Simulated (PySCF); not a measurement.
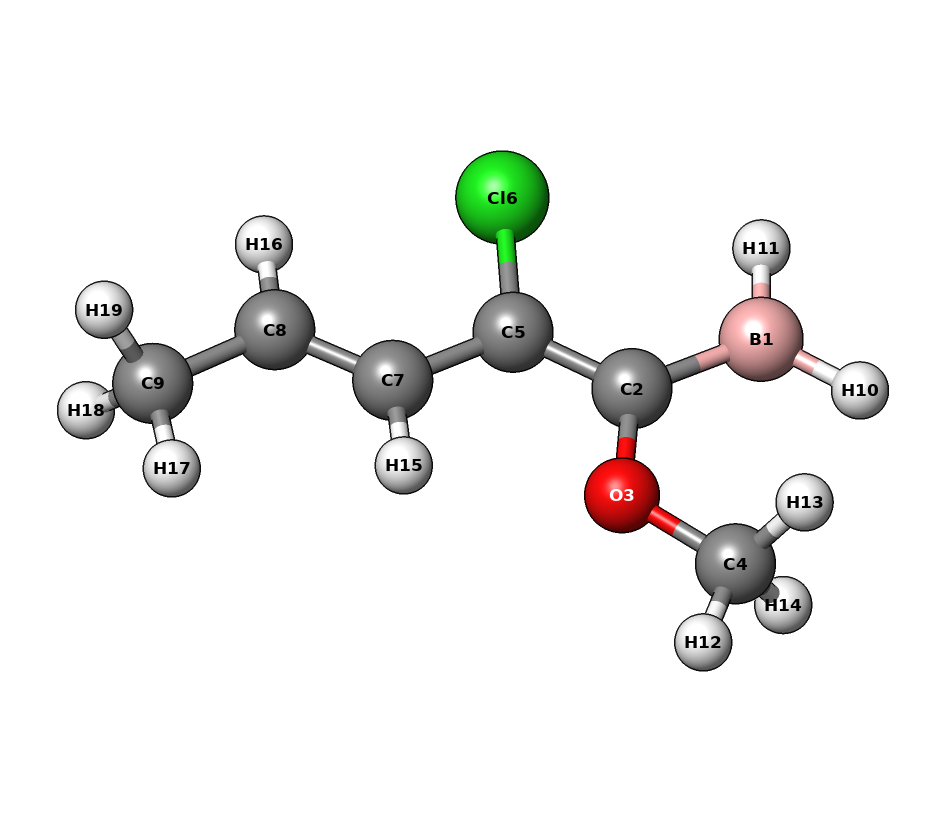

Every bond is drawn as one stick. Computed geometry: GFN2-xTB optimisation. No frequency run is at hand to confirm it as a minimum. Level of theory: PBE0/pcSseg-1 (PySCF 2.14.0).

Which bond between heavy atoms has the highest Mayer bond order?

C7–C8, 1.73, at a length of 1.337 Å.

List the Mayer bond orders of B1–C2, C2–O3, C2–C5, O3–C4, C5–Cl6, C5–C7, C7–C8, C8–C9 (bonds between heavy atoms, one of each equivalent set). Atoms whose distances differ by more than 0.02 Å in this geometry are listed apart.

| bond | Mayer order | length (Å) |
| --- | --- | --- |
| B1–C2 | 1.08 | 1.538 |
| C2–O3 | 0.97 | 1.383 |
| C2–C5 | 1.50 | 1.376 |
| O3–C4 | 0.90 | 1.405 |
| C5–Cl6 | 1.13 | 1.720 |
| C5–C7 | 1.14 | 1.437 |
| C7–C8 | 1.73 | 1.337 |
| C8–C9 | 1.08 | 1.486 |

The geometry is semi-empirical. Around B such bond lengths and angles can be off by a tenth of an ångström or more and by several degrees, and values that hang on the shape move with them.

Timing: the PBE0/pcSseg-1 NMR shielding run behind this (19 atoms in its input) took 77 s (wall time) on one thread of Arm Neoverse N1, with a peak memory of 0.93 GiB. The host was shared, so the time is rough.
